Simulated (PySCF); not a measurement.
## NMR shielding calculation, with input and output: C4H12BN

The run: NMR shielding calculation of C4H12BN. Method and program: GIAO PBE0/pcSseg-1 NMR shielding, non-relativistic, gas phase (PySCF 2.14.0).

The geometry comes from this level: GFN2-xTB. Figures and captions count atoms from 1; the log counts them from 0 in places.

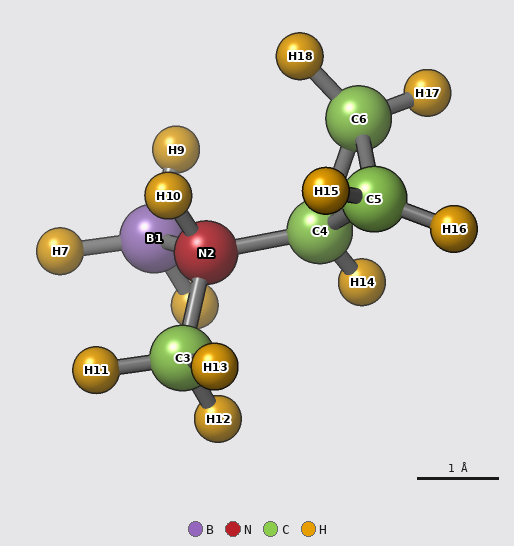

*The structure as given in the input (ball-and-stick view, seen at a tilt; atoms are numbered from 1 in the order of the input).*

Bond lengths as drawn: B–H 1.19 Å, B–N 1.65 Å, C–C 1.49 to 1.50 Å, C–H 1.08 to 1.09 Å, C–N 1.44 to 1.46 Å and H–N 1.02 Å.

### Results in brief

| quantity | value |
| --- | --- |
| outcome | converged |
| total energy | −238.879480 hartree |
| HOMO | −7.61 eV |
| LUMO | 0.82 eV |
| dipole moment | 5.40 D |
| isotropic shielding, B | 119.8 ppm |
| isotropic shielding, N | 196.9 ppm |
| isotropic shielding, C | 143.6 to 179.2 ppm |
| isotropic shielding, H | 28.9 to 31.5 ppm |
| hardware | 1 CPU thread, shared host |
| wall time | 31 s |
| peak memory | 0.74 GiB |

### Input
```
{"job": {"kind": "nmr", "xc": "PBE0", "basis": "pcSseg-1"}, "charge": 0, "multiplicity": 1}
B     -1.284782     1.507122    -0.215477
N     -0.566952     0.103803     0.267847
C     -1.483762    -1.029090     0.182142
C      0.654151    -0.149185    -0.460040
C      1.704980    -1.043192     0.130305
C      1.939729     0.436393     0.023439
H     -2.220525     1.649020     0.510491
H     -1.597220     1.348164    -1.353973
H     -0.460998     2.356128    -0.073109
H     -0.336562     0.271604     1.243578
H     -2.371948    -0.816296     0.771931
H     -1.787634    -1.152220    -0.855651
H     -1.018729    -1.954166     0.533669
H      0.475299    -0.185636    -1.526725
H      1.532020    -1.455658     1.113974
H      2.250206    -1.705435    -0.524040
H      2.643349     0.800291    -0.708357
H      1.920617     1.024671     0.928341
```

The first line tells a small driver script what to run in PySCF; the rest is the geometry in Å.

Launch command:
```bash
OMP_NUM_THREADS=1 python <driver script> task.json out
```

### Output
```
coarse grid: 13936 points
cycle   1  E = -238.7865580538  dE =  6.688e-01  |g| = 4.350e-01  |ddm| = 3.479e+00
cycle   2  E = -238.7997883299  dE = -1.323e-02  |g| = 4.176e-01  |ddm| = 8.813e-01
cycle   3  E = -238.8454273370  dE = -4.564e-02  |g| = 6.387e-02  |ddm| = 3.780e-01
cycle   4  E = -238.8461330307  dE = -7.057e-04  |g| = 2.734e-02  |ddm| = 7.090e-02
cycle   5  E = -238.8463090137  dE = -1.760e-04  |g| = 3.967e-03  |ddm| = 2.743e-02
cycle   6  E = -238.8463123641  dE = -3.350e-06  |g| = 1.641e-03  |ddm| = 5.459e-03
final grid: 131496 points
cycle   7  E = -238.8794556795  dE = -6.035e-05  |g| = 9.519e-03  |ddm| = 3.721e-02
cycle   8  E = -238.8794500431  dE =  5.636e-06  |g| = 1.077e-02  |ddm| = 1.794e-02
cycle   9  E = -238.8794794715  dE = -2.943e-05  |g| = 9.714e-04  |ddm| = 9.775e-03
cycle  10  E = -238.8794796711  dE = -1.996e-07  |g| = 2.499e-04  |ddm| = 9.118e-04
cycle  11  E = -238.8794796830  dE = -1.185e-08  |g| = 6.674e-05  |ddm| = 1.940e-04
cycle  12  E = -238.8794796840  dE = -1.066e-09  |g| = 1.679e-05  |ddm| = 7.223e-05
cycle  13  E = -238.8794796841  dE = -7.145e-11  |g| = 3.053e-06  |ddm| = 1.822e-05
```

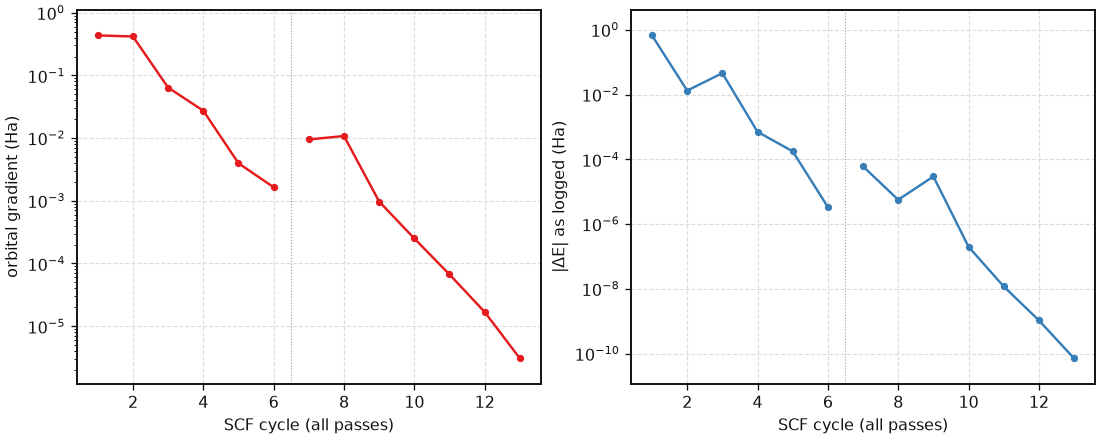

*Convergence of the self-consistent field: orbital gradient and size of the energy change against the SCF cycle. The dotted line marks the change from a coarse to the final integration grid.*

The first 6 cycles use a coarse grid, the final grid takes over at cycle 7, and the field converges after 13 cycles in all.

```
converged SCF energy = -238.8794796841

GIAO shielding tensors (ppm)
atom      isotropic    diamagn.    paramagn.     s11        s22        s33       span
  0 B      119.840     189.530     -69.689     99.838    103.859    155.824     55.985
  1 N      196.895     320.290    -123.395    159.831    199.370    231.484     71.653
  2 C      143.589     247.311    -103.722    115.380    128.611    186.776     71.396
  3 C      147.792     247.565     -99.773    106.925    126.438    210.013    103.088
  4 C      179.232     254.435     -75.203    148.109    175.904    213.685     65.576
  5 C      177.018     253.362     -76.344    146.204    175.513    209.336     63.131
  6 H       29.781      31.247      -1.466     26.654     27.478     35.211      8.558
  7 H       29.802      31.314      -1.513     26.891     27.570     34.944      8.053
  8 H       29.532      31.471      -1.939     25.769     27.684     35.144      9.375
  9 H       30.394      35.111      -4.717     24.965     27.671     38.547     13.582
 10 H       28.880      29.388      -0.508     24.163     26.737     35.739     11.576
 11 H       29.111      30.072      -0.961     25.949     26.872     34.512      8.562
 12 H       29.278      30.534      -1.256     24.158     28.243     35.433     11.275
 13 H       29.658      32.229      -2.571     23.855     28.484     36.634     12.780
 14 H       31.536      32.241      -0.705     26.684     28.663     39.260     12.577
 15 H       31.125      30.674       0.451     25.505     26.389     41.482     15.978
 16 H       30.786      30.488       0.298     25.375     26.024     40.959     15.584
 17 H       31.150      31.977      -0.827     26.227     28.352     38.871     12.644
```

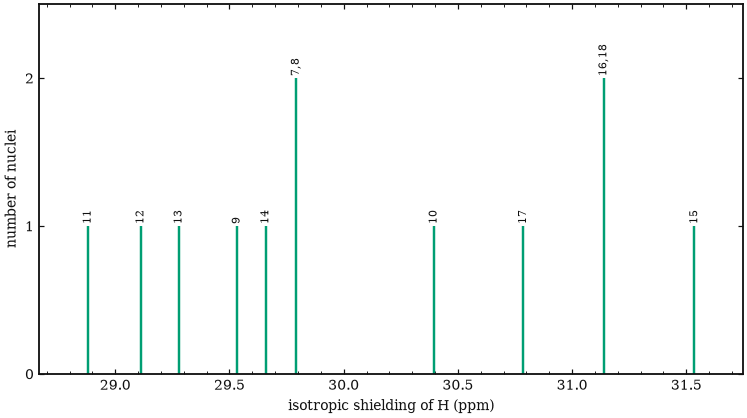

*Isotropic shieldings of the hydrogen nuclei in this fixed geometry, labelled by atom number; shielding grows to the right, so chemical shift grows to the left.*

The least shielded is H11 (28.9 ppm), the most shielded H15 (31.5 ppm).

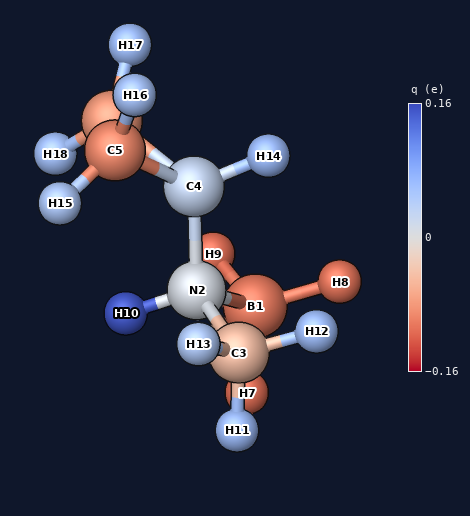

*Hirshfeld charges, as the colour of each atom (ball-and-stick view, seen at an oblique angle; atoms are numbered from 1 in the order of the input).*

By element: B −0.10, N +0.01, C −0.09 to +0.03 and H −0.11 to +0.15 e.

Hardware: one thread of Arm Neoverse N1. The machine was shared with other jobs.
